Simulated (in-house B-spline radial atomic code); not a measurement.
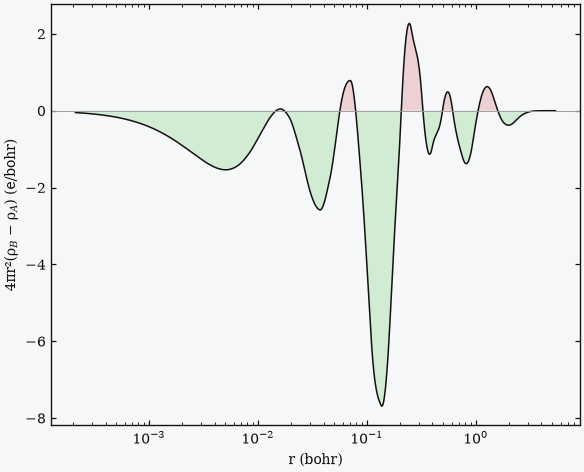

Two charge states of americium were computed: Am⁸⁺ in [Xe] 4f14 5d10 5f3 6s1 6p5 (open shells shared over both j by 2j + 1); Am⁹⁺ in [Ne] 3s1 3p6 3d10 4s2 4p6 4d10 4f14 5s2 5p6 5d9 5f3 6s2 6p5 (5d3/2: 3, 5d5/2: 6, 5f5/2: 1.2857, 5f7/2: 1.7143, 6p1/2: 1.6667, 6p3/2: 3.3333). Method: Dirac-Hartree-Fock, average of configuration, Fermi nucleus, basis-set limit; computed with an in-house B-spline radial code.

The plot shows the radial density of run B less that of run A; on the logarithmic r axis, areas aren't charges.

Assign A and B and describe the change of the density.

A is Am⁸⁺ in [Xe] 4f14 5d10 5f3 6s1 6p5 (open shells shared over both j by 2j + 1); B is Am⁹⁺ in [Ne] 3s1 3p6 3d10 4s2 4p6 4d10 4f14 5s2 5p6 5d9 5f3 6s2 6p5 (5d3/2: 3, 5d5/2: 6, 5f5/2: 1.2857, 5f7/2: 1.7143, 6p1/2: 1.6667, 6p3/2: 3.3333). B holds 0.44 electrons more than A where the difference is positive (most at r = 0.24 bohr) and 1.4 electrons fewer where it is negative (most at r = 0.14 bohr), a net change of −1. The energy of B less that of A is 6385 eV.

Cost: of two timed runs behind this, the shorter took 1.7 s of wall time and the longer 1.8 s, on one thread (processor not recorded).
